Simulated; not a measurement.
# NaC4: a trial structure relaxed, part 2 of 4

Where does this trial cell of NaC4 go when cell and atoms are let free?

DFT PBE, scalar-relativistic, plane waves, PAW. The steps go on from the part before.

## (4) Rough relaxation on the coarse mesh

The input, input.yaml:

```yaml
crystal:
  lattice:
    - [5.32003913, 0.0, 0.0]
    - [-2.66001957, 4.60728904, 0.0]
    - [0.0, 0.0, 9.20569906]
  atoms:
    - { symbol: Na, position: [0.0, 0.0, 0.0] }
    - { symbol: Na, position: [0.33333333, 0.66666667, 0.5] }
    - { symbol: Na, position: [0.66666667, 0.33333333, 0.5] }
    - { symbol: C, position: [0.33333333, 0.66666667, 0.27798176] }
    - { symbol: C, position: [0.33333333, 0.66666667, 0.72201824] }
    - { symbol: C, position: [0.66666667, 0.33333333, 0.72201824] }
    - { symbol: C, position: [0.66666667, 0.33333333, 0.27798176] }
    - { symbol: C, position: [0.61875959, 0.0, 0.80819002] }
    - { symbol: C, position: [0.0, 0.61875959, 0.80819002] }
    - { symbol: C, position: [0.38124041, 0.38124041, 0.80819002] }
    - { symbol: C, position: [0.0, 0.38124041, 0.19180998] }
    - { symbol: C, position: [0.38124041, 0.0, 0.19180998] }
    - { symbol: C, position: [0.61875959, 0.61875959, 0.19180998] }
    - { symbol: C, position: [0.33333333, 0.66666667, 0.0] }
    - { symbol: C, position: [0.66666667, 0.33333333, 0.0] }
basis:
  ecutwfc: 420
kpoints:
  mp_grid: { grid: [6, 6, 2] }
hamiltonian:
  xc: pbe
scf:
  occupations: { method: gaussian, width: 0.1 }
  lower_state_search: "off"
output:
  forces: true
  stress: true
  eigenvalues: true
relax:
  adjacent_minimum: "off"
  f_tol: 0.04
  max_steps: 70
  cell: { stress_tol: 0.4 }
```

Started as:

```console
$ dft run input.yaml --threads 1 --pin off --max-ram 2560MiB --backend cpu --events-out ev --progress --plain --runs-dir out
```

Output:

```text
Warning: RAYON_NUM_THREADS=1 ignored (pool sized by the plan → 1); use --threads N
Engine: dft, aarch64-unknown-linux-gnu
Pseudopotentials: kind: paw
Pseudopotential: Na, paw, valence charge 9, recommended cutoff 420 eV (normal), Na.paw
Pseudopotential: C, paw, valence charge 4, recommended cutoff 420 eV (normal), C.paw
Functional definition: PBE
  parameter kappa = 0.804
  parameter beta = 0.06672455060314922
  exchange = pbe_x(kappa = kappa, mu = beta*pi^2/3)
  correlation = pbe_c(beta = beta)
Crystal: 15 atoms, lattice volume = 225.641 Å³
Basis set: ecut = 420 eV, 4417 PW (Γ), exchange–correlation on 72×72×128 points (8 copies of the dense FFT grid, shifted against one another)
Bands: 53, of which v1, the nominal top of the filled ones, is band 38 counted from 1 (37 counted from 0)
Symmetry: 12 space group operations
Space group: P-31m (ITA 162), of the structure as read, at distance tolerance 6.1e-5 Å
k-points: 14 of 72
Non-local potential: Na, projectors of the file, l = 0: 3, l = 1: 2, l = 2: 1
Non-local potential: C, projectors of the file, l = 0: 2, l = 1: 2, l = 2: 1
PAW form: soft (Blöchl's): semilocal exchange-correlation on the pseudo side does not see the compensation charge
PAW one-centre angular grid: Na, 110 points (default); XC on 64 Gauss nodes
PAW one-centre angular grid: C, 110 points (default); XC on 64 Gauss nodes
Initial density: superposition of atomic densities (neutral atoms: chi_scale 0, normalization atom), corrected by the library's trained network
Initial wavefunctions: pseudopotential atomic-orbital guess
Functional: x = pbe(κ = 0.804, μ = 0.2195149727645171), c = pbe(β = 0.06672455060314922)
SCF iter   1: F=—  HF=-7426.861966 eV  |F-HF|=—  |Δ(HF+E_count)|=         —  Δρ=1.42e-2  dr2=1.36e0  ethr=1.77e-3  ⟨swp⟩=6.4  Hψ=2890  notcnv=0  defer=7
preconditioner: auto → LDOS  [metal: Δε(μ)=0.016 eV  Ē_g=8.129 eV  σ=0.100 eV  W_gap=0.09  n_scr=36 (ndim 8)  ℏωp=17.7 eV  f_vac=0.113  D(μ)=10.13/eV (n_scr^D=98)  β→1.0]
SCF iter   2: F=—  HF=-7426.736779 eV  |F-HF|=—  |Δ(HF+E_count)|=   1.25e-1  Δρ=4.43e-3  dr2=3.28e-2  ethr=1.77e-3  ⟨swp⟩=1.9  Hψ=906  notcnv=0  defer=88
SCF iter   3: F=—  HF=-7426.735719 eV  |F-HF|=—  |Δ(HF+E_count)|=   1.06e-3  Δρ=1.48e-3  dr2=4.91e-3  ethr=4.37e-5  ⟨swp⟩=2.0  Hψ=1042  notcnv=0  defer=103
SCF iter   4: F=—  HF=-7426.734852 eV  |F-HF|=—  |Δ(HF+E_count)|=   8.68e-4  Δρ=3.10e-4  dr2=2.59e-4  ethr=6.55e-6  ⟨swp⟩=2.0  Hψ=917  notcnv=0  defer=103
SCF iter   5: F=—  HF=-7426.734901 eV  |F-HF|=—  |Δ(HF+E_count)|=   4.97e-5  Δρ=1.26e-4  dr2=4.09e-5  ethr=3.45e-7  ⟨swp⟩=2.0  Hψ=994  notcnv=0  defer=103
SCF iter   6: F=—  HF=-7426.735201 eV  |F-HF|=—  |Δ(HF+E_count)|=   2.99e-4  Δρ=2.45e-5  dr2=2.26e-6  ethr=5.46e-8  ⟨swp⟩=2.0  Hψ=1162  notcnv=0  defer=100
SCF iter   7: F=—  HF=-7426.735201 eV  |F-HF|=—  |Δ(HF+E_count)|=   5.28e-7  Δρ=9.54e-6  dr2=1.71e-7  ethr=3.01e-9  ⟨swp⟩=2.1  Hψ=901  notcnv=0  defer=99
SCF iter   8: F=-7426.735201 eV  HF=-7426.735201 eV  |F-HF|=2.13e-9  |Δ(HF+E_count)|=   5.46e-8  Δρ=3.11e-6  dr2=1.79e-8  ethr=1.33e-10  ⟨swp⟩=11.3  Hψ=2831  notcnv=0
SCF 1 converged in 8 iterations: F = -7426.735201 eV  dr2 = 1.79e-8
relax step   1: F+E_penalty+E_count = -7426.73520137 eV  Δ(F+E_penalty+E_count) = +0.000e0 eV  max|allowed force component| = 6.989e0 eV/Å  Δτ_max = 0.0000 Å  P = -19.091 GPa  Ω = 225.641 Å³  (8 SCF iters, dr2 threshold 1.00e-7 eV, accepted)
[... from here on, the SCF cycles and remarks between the steps are left out ...]
relax step   2: F+E_penalty+E_count = -7434.98724021 eV  Δ(F+E_penalty+E_count) = -8.252e0 eV  max|allowed force component| = 4.997e0 eV/Å  Δτ_max = 0.1874 Å  P = -17.275 GPa  Ω = 196.972 Å³  energy of the carried Pulay correction = +4.319e-2 eV  (7 SCF iters, dr2 threshold 1.50e-6 eV, accepted)
relax step   3: F+E_penalty+E_count = -7440.53740788 eV  Δ(F+E_penalty+E_count) = -5.550e0 eV  max|allowed force component| = 2.192e0 eV/Å  Δτ_max = 0.1452 Å  P = -6.476 GPa  Ω = 175.023 Å³  energy of the carried Pulay correction = +8.045e-2 eV  (8 SCF iters, dr2 threshold 1.50e-6 eV, accepted)
relax step   4: F+E_penalty+E_count = -7442.24900017 eV  Δ(F+E_penalty+E_count) = -1.712e0 eV  max|allowed force component| = 1.274e0 eV/Å  Δτ_max = 0.1648 Å  P = +10.730 GPa  Ω = 160.177 Å³  energy of the carried Pulay correction = +1.081e-1 eV  (8 SCF iters, dr2 threshold 1.50e-6 eV, accepted)
relax step   5: F+E_penalty+E_count = -7443.26616106 eV  Δ(F+E_penalty+E_count) = -1.017e0 eV  max|allowed force component| = 1.630e-1 eV/Å  Δτ_max = 0.2000 Å  P = -2.151 GPa  Ω = 165.635 Å³  energy of the carried Pulay correction = +9.767e-2 eV  (9 SCF iters, dr2 threshold 1.50e-6 eV, accepted)
relax step   6: F+E_penalty+E_count = -7443.40131637 eV  Δ(F+E_penalty+E_count) = -1.352e-1 eV  max|allowed force component| = 1.146e-1 eV/Å  Δτ_max = 0.0797 Å  P = -2.146 GPa  Ω = 161.963 Å³  energy of the carried Pulay correction = +1.046e-1 eV  (7 SCF iters, dr2 threshold 1.50e-6 eV, accepted)
relax step   7: F+E_penalty+E_count = -7443.81523318 eV  Δ(F+E_penalty+E_count) = -4.139e-1 eV  max|allowed force component| = 8.785e-2 eV/Å  Δτ_max = 0.1951 Å  P = -2.791 GPa  Ω = 151.402 Å³  energy of the carried Pulay correction = +1.254e-1 eV  (9 SCF iters, dr2 threshold 1.50e-6 eV, accepted)
relax step   8: F+E_penalty+E_count = -7443.95922749 eV  Δ(F+E_penalty+E_count) = -1.440e-1 eV  max|allowed force component| = 4.356e-1 eV/Å  Δτ_max = 0.1951 Å  P = -1.820 GPa  Ω = 138.274 Å³  energy of the carried Pulay correction = +1.529e-1 eV  (9 SCF iters, dr2 threshold 1.50e-6 eV, accepted)
relax step   9: F+E_penalty+E_count = -7444.04978862 eV  Δ(F+E_penalty+E_count) = -9.056e-2 eV  max|allowed force component| = 6.194e-1 eV/Å  Δτ_max = 0.1229 Å  P = +1.205 GPa  Ω = 140.274 Å³  energy of the carried Pulay correction = +1.486e-1 eV  (7 SCF iters, dr2 threshold 1.50e-6 eV, accepted)
relax step  10: F+E_penalty+E_count = -7444.22328477 eV  Δ(F+E_penalty+E_count) = -1.735e-1 eV  max|allowed force component| = 8.682e-1 eV/Å  Δτ_max = 0.0461 Å  P = +2.201 GPa  Ω = 135.385 Å³  energy of the carried Pulay correction = +1.592e-1 eV  (8 SCF iters, dr2 threshold 1.50e-6 eV, accepted)
relax step  11: F+E_penalty+E_count = -7444.78184161 eV  Δ(F+E_penalty+E_count) = -5.586e-1 eV  max|allowed force component| = 1.042e0 eV/Å  Δτ_max = 0.1580 Å  P = -4.818 GPa  Ω = 132.351 Å³  energy of the carried Pulay correction = +1.660e-1 eV  (8 SCF iters, dr2 threshold 1.50e-6 eV, accepted)
relax step  12: F+E_penalty+E_count = -7445.44352777 eV  Δ(F+E_penalty+E_count) = -6.617e-1 eV  max|allowed force component| = 2.669e-1 eV/Å  Δτ_max = 0.1953 Å  P = +5.687 GPa  Ω = 122.847 Å³  energy of the carried Pulay correction = +1.878e-1 eV  (9 SCF iters, dr2 threshold 1.50e-6 eV, accepted)
relax step  13: F+E_penalty+E_count = -7445.70343730 eV  Δ(F+E_penalty+E_count) = -2.599e-1 eV  max|allowed force component| = 2.468e-1 eV/Å  Δτ_max = 0.0948 Å  P = +1.996 GPa  Ω = 130.070 Å³  energy of the carried Pulay correction = +1.711e-1 eV  (8 SCF iters, dr2 threshold 1.50e-6 eV, accepted)
relax step  14: F+E_penalty+E_count = -7445.73086217 eV  Δ(F+E_penalty+E_count) = -2.742e-2 eV  max|allowed force component| = 9.076e-1 eV/Å  Δτ_max = 0.1170 Å  P = +2.259 GPa  Ω = 138.529 Å³  energy of the carried Pulay correction = +1.524e-1 eV  (9 SCF iters, dr2 threshold 1.50e-6 eV, accepted)
relax step  15: F+E_penalty+E_count = -7445.66738312 eV  Δ(F+E_penalty+E_count) = +6.348e-2 eV  max|allowed force component| = 9.273e-1 eV/Å  Δτ_max = 0.1926 Å  P = -6.684 GPa  Ω = 154.824 Å³  energy of the carried Pulay correction = +1.186e-1 eV  (9 SCF iters, dr2 threshold 1.50e-6 eV, rejected (line search))
relax step  16: F+E_penalty+E_count = -7445.92207639 eV  Δ(F+E_penalty+E_count) = -1.912e-1 eV  max|allowed force component| = 1.643e-1 eV/Å  Δτ_max = 0.0919 Å  P = -1.493 GPa  Ω = 143.197 Å³  energy of the carried Pulay correction = +1.424e-1 eV  (10 SCF iters, accepted)
relax step  17: F+E_penalty+E_count = -7445.94315886 eV  Δ(F+E_penalty+E_count) = -2.108e-2 eV  max|allowed force component| = 1.863e-1 eV/Å  Δτ_max = 0.0589 Å  P = -0.509 GPa  Ω = 145.442 Å³  energy of the carried Pulay correction = +1.377e-1 eV  (7 SCF iters, dr2 threshold 1.50e-6 eV, accepted)
relax step  18: F+E_penalty+E_count = -7445.95278960 eV  Δ(F+E_penalty+E_count) = -9.631e-3 eV  max|allowed force component| = 3.977e-2 eV/Å  Δτ_max = 0.0396 Å  P = -0.206 GPa  Ω = 146.680 Å³  energy of the carried Pulay correction = +1.351e-1 eV  (7 SCF iters, dr2 threshold 1.50e-6 eV, accepted)
relax step  19: F+E_penalty+E_count = -7445.91466086 eV  Δ(F+E_penalty+E_count) = +3.813e-2 eV  max|allowed force component| = 3.987e-2 eV/Å  Δτ_max = 0.0000 Å  P = -0.519 GPa  Ω = 146.680 Å³  stress off target by 6.68e-1 GPa  SCF on the basis re-selected at this cell (its energy is not comparable with the rows above)  (5 SCF iters)
relax step  20: F+E_penalty+E_count = -7445.92008070 eV  Δ(F+E_penalty+E_count) = -5.420e-3 eV  max|allowed force component| = 4.849e-2 eV/Å  Δτ_max = 0.0079 Å  P = +0.351 GPa  Ω = 145.171 Å³  energy of the carried Pulay correction = +4.114e-3 eV  (7 SCF iters, dr2 threshold 1.11e-6 eV, accepted)
relax step  21: F+E_penalty+E_count = -7445.92017814 eV  Δ(F+E_penalty+E_count) = -9.744e-5 eV  max|allowed force component| = 1.426e-2 eV/Å  Δτ_max = 0.0043 Å  P = -0.025 GPa  Ω = 145.595 Å³  energy of the carried Pulay correction = +2.943e-3 eV  (6 SCF iters, dr2 threshold 7.72e-7 eV, accepted)
relax step  22: F+E_penalty+E_count = -7445.91700568 eV  Δ(F+E_penalty+E_count) = +3.172e-3 eV  max|allowed force component| = 1.435e-2 eV/Å  Δτ_max = 0.0000 Å  P = -0.049 GPa  Ω = 145.595 Å³  stress off target by 1.00e-1 GPa  SCF on the basis re-selected at this cell (its energy is not comparable with the rows above)  (3 SCF iters)
basis re-selected at this cell: Δ(F+E_penalty+E_count) = +3.172e-3 eV, ΔP = -0.024 GPa vs the last step (what re-selecting the basis moved, of the pressure what is left beyond the Pulay correction that the steps carried, after the strain that the cell walked since its last selection, with what the two solves' SCF thresholds leave and, on support functions, any second-order correction that the steps lacked; it is no measure of the basis error at this ecutwfc). This SCF's stress stands 1.00e-1 GPa from its target on what of the cell is left free (relax.cell.stress_tol is 4.00e-1 GPa) and its largest allowed force component is 1.43e-2 eV/Å (relax.f_tol is 4.00e-2 eV/Å): within both
SCF converged after 3 iterations
Free energy (F): -7445.917006 eV
Harris-Foulkes:  -7445.917006 eV  (|F-HF|=3.00e-9)
Internal energy: -7445.868251 eV  (E = F + TS)
E sigma→0 (E₀):  -7445.892629 eV
Entropy (-TS):   -0.048754 eV (-3.250 meV/atom)
Fermi energy:    7.218056 eV
--- Per-component energies (eV) ---
  E_band       = -582.727619
  E_kinetic    = 1405.058963
  E_local      = -5025.316614  (includes V_loc(G=0)·N_el)
  E_nonlocal   = 673.483006
  E_hartree    = 1703.327890
  E_xc         = -685.135216
  E_vxc        = -853.654943  (∫ρ·V_xc dr)
  E_paw        = -1972.485519  (= ΣΔE_a)
  E_vpaw       = -188.955786  (= ΣTr[D̂ρ^β])
  E_aug_tail   = 0.000130  (compensation charges beyond the density's cutoff)
  E_ewald      = -3544.800891
  E_smearing   = -0.048754  (= −TS)
  E_closure    = 0.000000  (closes the sum)
  Σ components = -7445.917006   (vs F -7445.917006, Δ=0.00e0)
--- Forces (eV/Å), atoms counted from 1 ---
  atom   1  Na     0.00000000     0.00000000     0.00000000
  atom   2  Na    -0.00000000    -0.00000000    -0.00000000
  atom   3  Na     0.00000000     0.00000000     0.00000000
  atom   4  C     -0.00000000    -0.00000000    -0.00495300
  atom   5  C     -0.00000000     0.00000000     0.00495300
  atom   6  C      0.00000000     0.00000000     0.00495300
  atom   7  C      0.00000000    -0.00000000    -0.00495300
  atom   8  C     -0.00669240    -0.00000000     0.01434896
  atom   9  C      0.00334620    -0.00579579     0.01434896
  atom  10  C      0.00334620     0.00579579     0.01434896
  atom  11  C     -0.00334620     0.00579579    -0.01434896
  atom  12  C      0.00669240     0.00000000    -0.01434896
  atom  13  C     -0.00334620    -0.00579579    -0.01434896
  atom  14  C      0.00000000     0.00000000     0.00000000
  atom  15  C     -0.00000000    -0.00000000    -0.00000000
  max |Σ_I F_I| component: 9.05e-17 eV/Å
--- Stress (GPa, compression-positive) ---
       -0.100285      -0.000000      -0.000000
       -0.000000      -0.100285       0.000000
        0.000000       0.000000       0.054781
  P = ⅓ Tr σ = -0.0486 GPa (-0.486 kbar)
--- Band table (eV; the first three rows and the last of 14) ---
  k-point 0: bands = ["-44.5571", "-44.5438", "-44.4499", "-16.6713", "-16.6713", "-16.5052", "-16.5052", "-16.4733", "-16.4133", "-16.3114", "-16.3114", "-16.2747", "-11.7601", "-10.9318", "-7.2946", "-6.3192", "-6.1645", "-4.0782", "-4.0782", "-3.7296", "-3.7296", "-2.8822", "-2.7181", "-0.4930", "0.5537", "0.5537", "0.8119", "0.8119", "2.8571", "3.9037", "3.9037", "4.7111", "5.6468", "5.7484", "5.7484", "6.1157", "7.3771", "7.3771", "7.8565", "7.8565", "9.2617", "9.2617", "9.4365", "9.4365", "10.6832", "12.9945", "13.8084", "14.5197", "14.5197", "14.7521", "14.7521", "16.8781", "16.8781"]
[... 3 lines left out ...]
--- Relaxed structure (20 steps of the walk, 19 accepted, 2 SCFs on fresh bases) ---
  F+E_penalty+E_count = -7445.91700568 eV   max|allowed force component| = 1.435e-2 eV/Å   (the final SCF, on the basis selected at the relaxed cell)
  cell:  # Å, volume = 145.5946 Å³
    - [4.387265862755164, 2.3806115230848058e-9, 7.966178789690243e-33]
    - [-2.1936329334392526, 3.7994836891119195, -6.793844853532803e-34]
    - [1.3784531044008333e-32, 6.601043035158921e-33, 8.734270089835913]
  atoms:
    - { symbol: Na, position: [4.417399560162615e-19, 1.0573857472206871e-18, -1.5703347320234246e-18] }
    - { symbol: Na, position: [0.3333333333333333, 0.6666666666666666, 0.49999999999999994] }
    - { symbol: Na, position: [0.6666666666666666, 0.3333333333333333, 0.49999999999999994] }
    - { symbol: C, position: [0.3333333333333333, 0.6666666666666666, 0.16667137051693812] }
    - { symbol: C, position: [0.3333333333333333, 0.6666666666666666, 0.833328629483062] }
    - { symbol: C, position: [0.6666666666666666, 0.3333333333333333, 0.833328629483062] }
    - { symbol: C, position: [0.6666666666666666, 0.3333333333333333, 0.16667137051693812] }
    - { symbol: C, position: [0.6194645758624305, 1.7308034153551287e-18, 0.7500710899133711] }
    - { symbol: C, position: [1.1102230246251565e-16, 0.6194645758624308, 0.7500710899133711] }
    - { symbol: C, position: [0.38053542413756924, 0.38053542413756924, 0.7500710899133711] }
    - { symbol: C, position: [-1.0023692474603378e-33, 0.38053542413756924, 0.24992891008662863] }
    - { symbol: C, position: [0.38053542413756936, 3.8396803796280036e-19, 0.24992891008662863] }
    - { symbol: C, position: [0.6194645758624306, 0.6194645758624305, 0.24992891008662863] }
    - { symbol: C, position: [0.3333333333333333, 0.6666666666666666, -1.5703347320234246e-18] }
    - { symbol: C, position: [0.6666666666666666, 0.3333333333333333, -1.5703347320234246e-18] }
```

Run time: 7.6 min. Hardware: 1 thread of Arm Neoverse N1, shared host; peak memory 0.49 GiB.

The steps of the relaxation:

| step | energy from step 1 (eV/cell) | largest force component (eV/Å) | pressure (GPa) | volume (Å³) |
| --- | --- | --- | --- | --- |
| 1 | 0.0000 | 6.9892 | -19.09 | 225.64 |
| 2 | -8.2520 | 4.9973 | -17.28 | 196.97 |
| 3 | -13.8022 | 2.1916 | -6.48 | 175.02 |
| 4 | -15.5138 | 1.2742 | 10.73 | 160.18 |
| 5 | -16.5310 | 0.1630 | -2.15 | 165.63 |
| 6 | -16.6661 | 0.1146 | -2.15 | 161.96 |
| 7 | -17.0800 | 0.0879 | -2.79 | 151.40 |
| 8 | -17.2240 | 0.4356 | -1.82 | 138.27 |
| 9 | -17.3146 | 0.6194 | 1.20 | 140.27 |
| 10 | -17.4881 | 0.8682 | 2.20 | 135.38 |
| 11 | -18.0466 | 1.0419 | -4.82 | 132.35 |
| 12 | -18.7083 | 0.2669 | 5.69 | 122.85 |
| 13 | -18.9682 | 0.2468 | 2.00 | 130.07 |
| 14 | -18.9957 | 0.9076 | 2.26 | 138.53 |
| 15 | -18.9322 | 0.9273 | -6.68 | 154.82 |
| 16 | -19.1869 | 0.1643 | -1.49 | 143.20 |
| 17 | -19.2080 | 0.1863 | -0.51 | 145.44 |
| 18 | -19.2176 | 0.0398 | -0.21 | 146.68 |
| 19 | -19.1795 | 0.0399 | -0.52 | 146.68 |
| 20 | -19.1849 | 0.0485 | 0.35 | 145.17 |
| 21 | -19.1850 | 0.0143 | -0.02 | 145.59 |
| 22 | -19.1818 | 0.0143 | -0.05 | 145.59 |

Step 1 is the start. Steps 19, 22 each repeat the geometry before them on a plane-wave basis chosen anew, so the energy can jump there without any move. Step 15 was tried and not accepted.

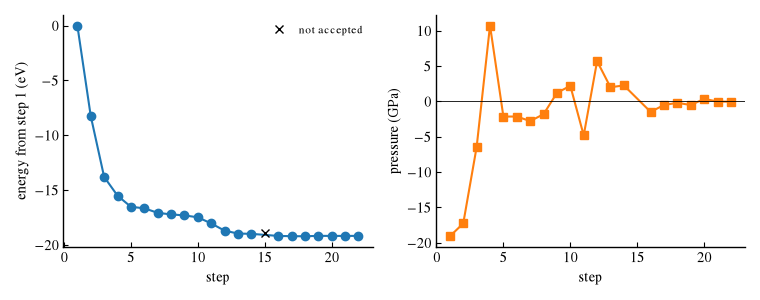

Energy and pressure along the relaxation.

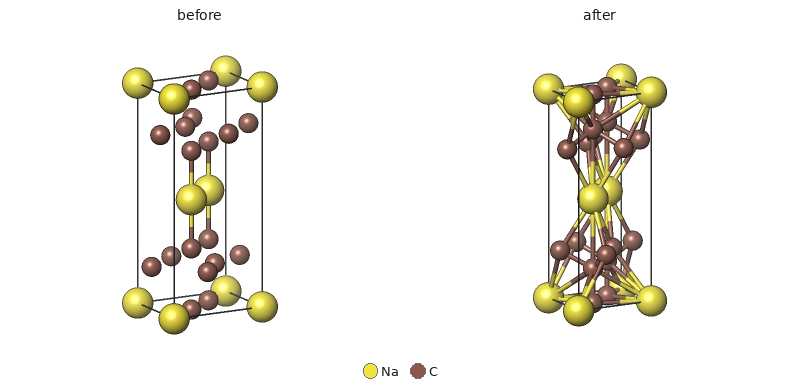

The structure before (left) and after (right) the relaxation, drawn at the same scale.

|  | before | after | change |
| --- | --- | --- | --- |
| a (Å) | 5.320 | 4.387 | -17.5 % |
| b (Å) | 5.320 | 4.387 | -17.5 % |
| c (Å) | 9.206 | 8.734 | -5.1 % |
| volume (Å³/atom) | 15.04 | 9.71 | -35.5 % |
| shortest distance (Å) | 1.840 | 1.456 | -20.9 % |
| space group (0.01 Å) | P-31m | P-31m | same |

The run keeps the 12 symmetry operations of the start, so it could not have lowered the symmetry.

## (5) Spin check on a coarse mesh

The input, input.yaml:

```yaml
crystal:
  lattice:
    - [4.3872658628, 0.0, 0.0]
    - [-2.1936329314, 3.7994836903, 0.0]
    - [0.0, 0.0, 8.7342700898]
  atoms:
    - { symbol: Na, position: [0.0, 0.0, 0.0] }
    - { symbol: Na, position: [0.3333333333, 0.6666666667, 0.5] }
    - { symbol: Na, position: [0.6666666667, 0.3333333333, 0.5] }
    - { symbol: C, position: [0.3333333333, 0.6666666667, 0.1666713705], spin: 1.0 }
    - { symbol: C, position: [0.3333333333, 0.6666666667, 0.8333286295], spin: 1.0 }
    - { symbol: C, position: [0.6666666667, 0.3333333333, 0.8333286295], spin: 1.0 }
    - { symbol: C, position: [0.6666666667, 0.3333333333, 0.1666713705], spin: 1.0 }
    - { symbol: C, position: [0.6194645759, 0.0, 0.7500710899], spin: 1.0 }
    - { symbol: C, position: [0.0, 0.6194645759, 0.7500710899], spin: 1.0 }
    - { symbol: C, position: [0.3805354241, 0.3805354241, 0.7500710899], spin: 1.0 }
    - { symbol: C, position: [0.0, 0.3805354241, 0.2499289101], spin: 1.0 }
    - { symbol: C, position: [0.3805354241, 0.0, 0.2499289101], spin: 1.0 }
    - { symbol: C, position: [0.6194645759, 0.6194645759, 0.2499289101], spin: 1.0 }
    - { symbol: C, position: [0.3333333333, 0.6666666667, 0.0], spin: 1.0 }
    - { symbol: C, position: [0.6666666667, 0.3333333333, 0.0], spin: 1.0 }
basis:
  ecutwfc: 420
kpoints:
  mp_grid: { grid: [6, 6, 2] }
hamiltonian:
  xc: pbe
scf:
  occupations: { method: gaussian, width: 0.1 }
  lower_state_search: "off"
output:
  forces: true
  stress: true
  eigenvalues: true
  populations: true
magnetization:
  spin_polarized: true
```

Started as:

```console
$ dft run input.yaml --threads 1 --pin off --max-ram 2560MiB --backend cpu --events-out ev --progress --plain --runs-dir out
```

Output (excerpt; [...] marks lines left out):

```text
[...]
SCF converged after 20 iterations
Magnetization: 0.7412 μB (37.8706 up, 37.1294 down)
Absolute magnetization: 0.7434 μB (∫|ρ↑−ρ↓|, with the PAW one-centre terms)
Spin contamination: 0.0098 ħ² per cell (⟨S²⟩ above its minimum at these occupations)
[...]
Free energy (F): -7445.919937 eV
[...]
E sigma→0 (E₀):  -7445.902653 eV
Entropy (-TS):   -0.034568 eV (-2.305 meV/atom)
Fermi energy:    7.222273 eV
[...]
     2     Na      8.3165    -0.0023
     3      C      3.9641    -0.0029
     4      C      3.9641    -0.0029
     5      C      3.9641    -0.0029
     6      C      3.9641    -0.0029
     7      C      4.2410     0.0652
     8      C      4.2410     0.0652
     9      C      4.2410     0.0652
    10      C      4.2410     0.0652
    11      C      4.2410     0.0652
    12      C      4.2410     0.0652
    13      C      4.1995     0.1790
    14      C      4.1995     0.1790
  spilling = 0.005462 (of n_electrons = 75.000000)
```

Run time: 64 s. Hardware: 1 thread of Arm Neoverse N1, shared host; peak memory 0.48 GiB.

Site by site:

```tsv
atom	moment in the atom's sphere (μB)	Löwdin electrons
Na1	0.01	8.26
Na2	0.00	8.32
Na3	0.00	8.32
C4	0.00	3.96
C5	0.00	3.96
C6	0.00	3.96
C7	0.00	3.96
C8	0.03	4.24
C9	0.03	4.24
C10	0.03	4.24
C11	0.03	4.24
C12	0.03	4.24
C13	0.03	4.24
C14	0.07	4.20
C15	0.07	4.20
```

The Löwdin counts miss 0.41 of the 75 electrons, which the atomic orbitals do not span, so they are no charges.

The same cell is solved with trial moments on C. The largest site moment that stays is 0.07 μB and the cell's total 0.74 μB. The workflow keeps spin only above 0.25 μB on a site, so the next run goes without spin, although a moment survived, so a magnetic state may lie a little lower.

[end of part 2 of 4]
